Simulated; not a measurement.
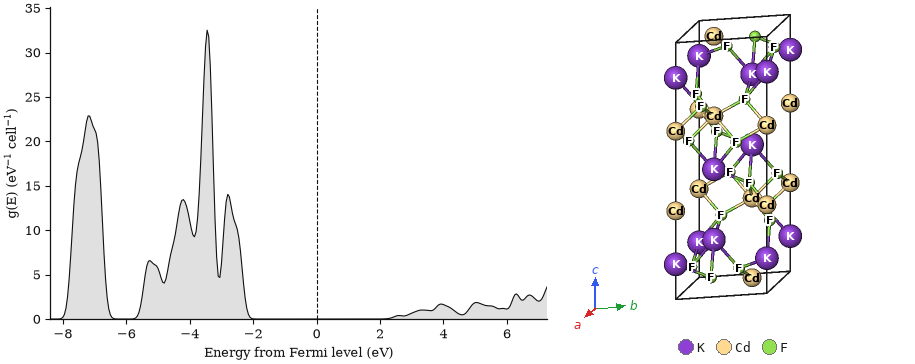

Density of states, beside the structure. Energies are counted from the Fermi level. The curve is built from the levels of the k mesh with Gaussians 0.3 eV wide, which also blur the band edges.

This input was run:

```
crystal:
  lattice:
    - [5.9836640675, -0.0371767184, -0.0339512936]
    - [-2.9594148434, 5.2006080688, -0.0015576028]
    - [-2.9707666319, -1.6891574223, 5.588238954]
  atoms:
    - { symbol: K, position: [0.7262882868, 0.8631386921, 0.5894165282] }
    - { symbol: K, position: [0.2737117132, 0.1368613079, 0.4105834718] }
    - { symbol: Cd, position: [0.6899026305, 0.3449452912, 0.034850296] }
    - { symbol: Cd, position: [0.3100973695, 0.6550547088, 0.965149704] }
    - { symbol: F, position: [0.7476083485, 0.6931231849, 0.2237356494] }
    - { symbol: F, position: [0.469351974, 0.9454878343, 0.7762452677] }
    - { symbol: F, position: [0.8307483684, 0.5238406141, 0.7762531203] }
    - { symbol: F, position: [0.1692516316, 0.4761593859, 0.2237468797] }
    - { symbol: F, position: [0.530648026, 0.0545121657, 0.2237547323] }
    - { symbol: F, position: [0.2523916515, 0.3068768151, 0.7762643506] }
kpoints:
  mp_grid: { grid: [6, 6, 6] }
  band_path:
    path:
      - [0.0, 0.0, 0.0]
      - [0.0, 0.0, -0.4999999997]
      - [0.2691299199, 0.2690952358, -0.7691191232]
      - [0.2691410629, 0.4617736213, -0.5000234287]
      - [0.5000169374, -3.3063e-06, -0.5000010199]
      - [0.3654808927, 0.3654337915, -0.3654662313]
      - [0.2691354914, 0.3654344286, -0.634571276]
      - [2.89153e-05, 0.4999847158, -0.5000247728]
    npoints: 1
hamiltonian:
  xc: r2scan
  dispersion: rvv10
scf:
  occupations: { method: fermi_dirac, width: 0.03 }
  n_extra_bands: 6
output:
  forces: true
  stress: true
  eigenvalues: true
```

Command:
```bash
dft run input.yaml --threads 4 --pin off --max-ram 4608MiB --backend cpu --events-out ev --progress --plain --runs-dir out
```

Q: Is there a gap at the Fermi level, and how wide?

A: There is a gap; over the k points computed it is 4.65 eV (indirect; the smallest direct gap is 4.76 eV).

Q: How wide is the upper valence band?

A: The upper group of valence states starts about 3.0 eV under the valence-band top (which lies at −2.4 eV on this axis), with a gap beneath it; it holds about 36 electrons a cell.

Q: Where is the tallest peak of the filled states in the window?

A: Within the window shown, the tallest peak of the filled states lies 1.1 eV under the valence-band top, at about 33 states per eV and cell.

Run time: the r2SCAN+rVV10 single point behind this (10 atoms in its input) needed 52 s (wall time) on 4 threads of Arm Neoverse V1. The host was shared, so the time is rough. The program was a development build.
